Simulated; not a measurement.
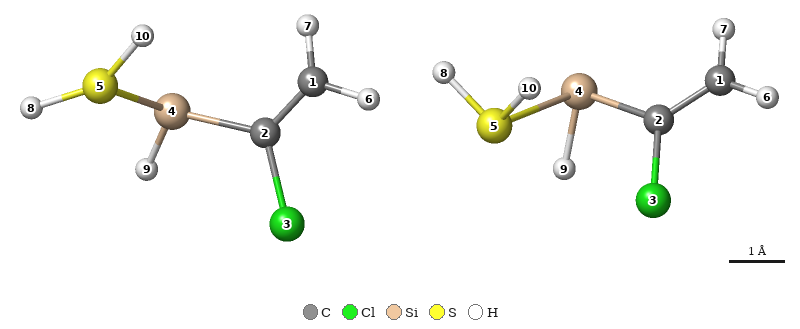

Two geometries of C₂H₅ClSSi, drawn at one scale. One is the start of a relaxation, the other its converged end. The picture is a ball-and-stick view, seen at a tilt.

The calculation used RKS PBE0-D4/def2-SVP. Settings: no spin polarisation; force threshold 0.02 eV/Å; at most 50 steps.

### Which of the two is the end point?

The right one is the relaxed one. The run was meant to prepare an end point of a later path (hydrogen shift) calculation, from a guessed geometry; whether the relaxed structure still is that end point isn't judged here. The largest move after the best rigid fit is that of H10, 1.04 Å. Largest moves by element: H 1.04 Å, Cl 1.00 Å, S 0.74 Å, Si 0.53 Å, C 0.27 Å. Among the contacts that change: Si4–S5 2.087 → 2.523 Å, Si4–H9 1.415 → 1.529 Å, C1–H6 1.161 → 1.094 Å, C1–H7 1.051 → 1.094 Å. Bond angles that change, for instance: H8–S5–H10 148.2° → 92.8°, S5–Si4–H9 112.4° → 84.8°, C2–Si4–S5 109.0° → 87.3°. Over 25 accepted moves (27 points after the start) the energy falls by 332.6 kJ/mol. Largest force component: 3.7 eV/Å at the start, 0.015 eV/Å at the end. The line search rejected the trial steps at points 12, 21 of the run, counted from 0. The run took 75 s on 2 threads of Arm Neoverse V2, on a shared host, peak memory 0.24 GiB.
